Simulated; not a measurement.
## WSeS monolayer, Janus: optical mode 3 E against strain, fitted and tested on a withheld row

System: WSeS monolayer, Janus, 1 W, 1 S and 1 Se in the cell. From the study “WSeS monolayer, Janus: modes against biaxial strain in the plane of the sheet”.

Method: DFT PBEsol, scalar-relativistic, plane waves, PAW; PAW set soft_1. Settings shared by all rows: cutoff 420 eV. These are harmonic frequencies at zero temperature: anharmonic shifts, linewidths and thermal expansion are left out. Spin-orbit coupling is left out, which can matter for the heavy elements here. The starting cell was built on a prototype and not taken from a measurement. The PAW files were made for PBE; the program adapts parts of them to the functional of the run, but their partial waves stay those of PBE, an approximation that was not tested in this session. Only the zone centre was solved, so an instability at another wavevector cannot show here. In a sheet the LO-TO splitting vanishes at the zone centre, so no such term is missing here.

Optical modes are counted from below at rest and tracked from member to member by their patterns, and modes that stay within 0.3 cm⁻¹ of each other stand once; labels, where given, are those at rest; the cell is clamped and the atoms are relaxed.

Computed values, one withheld:

| strain (%) | optical mode 3 E (cm⁻¹) |
| --- | --- |
| -3 | 339.04 |
| -2 | 336.87 |
| -1 | ? |
| 0 | 331.06 |
| 1 | 327.49 |
| 2 | 323.46 |
| 3 | 319.01 |
| 4 | 314.14 |
| 5 | 308.89 |

**Question.** Fit the rows given and predict the optical mode 3 E at strain = -1 %.

**Law.** A mode that keeps its pattern shifts smoothly with strain, linearly at first; a cubic holds the slope and its change. In symbols, ω = c0 + c1 x + c2 x² + c3 x³, x in %, with optical mode 3 E in cm⁻¹.

**Fit.** Least squares on 8 rows gives c0 = 331.07, c1 = -3.3612, c2 = -0.22727 and c3 = 0.0024427.

| strain (%) | computed | fit | computed − fit |
| --- | --- | --- | --- |
| -3 | 339.04 | 339.042 | -0.002 |
| -2 | 336.87 | 336.864 | 0.006 |
| 0 | 331.06 | 331.070 | -0.010 |
| 1 | 327.49 | 327.484 | 0.006 |
| 2 | 323.46 | 323.458 | 0.002 |
| 3 | 319.01 | 319.007 | 0.003 |
| 4 | 314.14 | 314.145 | -0.005 |
| 5 | 308.89 | 308.888 | 0.002 |

At zero strain the mode shifts by -3.36 cm⁻¹, or -1.02 %, for each percent of strain.

**Prediction.** At strain = -1 % the law predicts 334.201 cm⁻¹. The computed value is 334.21 cm⁻¹, 0.009 above the prediction (under 0.1 % of it). The row lies between fitted rows, so this is an interpolation. The miss is 1.6 times the rms residual of the fit, 0.005.

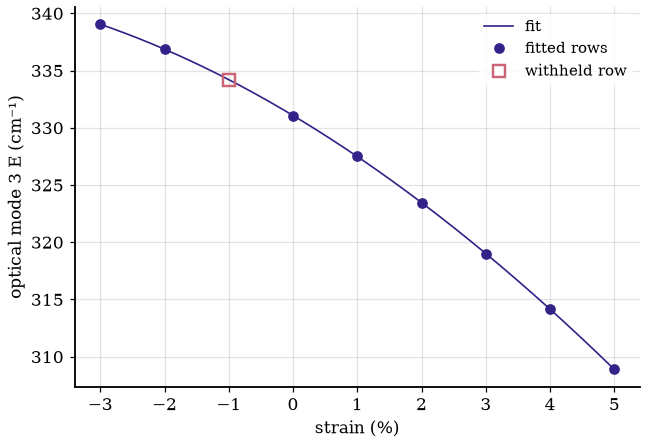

The rows, the fitted law and the withheld row.

Measured cost of this study's runs, whether or not they are used above (PBEsol, WSeS, 3 atoms, cutoff 420 eV), all on 4 threads of Arm Neoverse V1, shared host:

| run | k-mesh | runs | wall time |
| --- | --- | --- | --- |
| cell relaxation | 9×9×1 | 1 | 19 s |
| cell relaxation | 12×12×1 | 2 | 11 to 15 s each |
| DFPT phonons | 12×12×1 | 9 | 63 to 79 s each |
| relaxation of atoms | 12×12×1 | 8 | 18 to 25 s each |

[Hosts, paths, dates, database ids (printed as entryN), source tags and the programs' standing remarks are cut or masked in the printed files.]
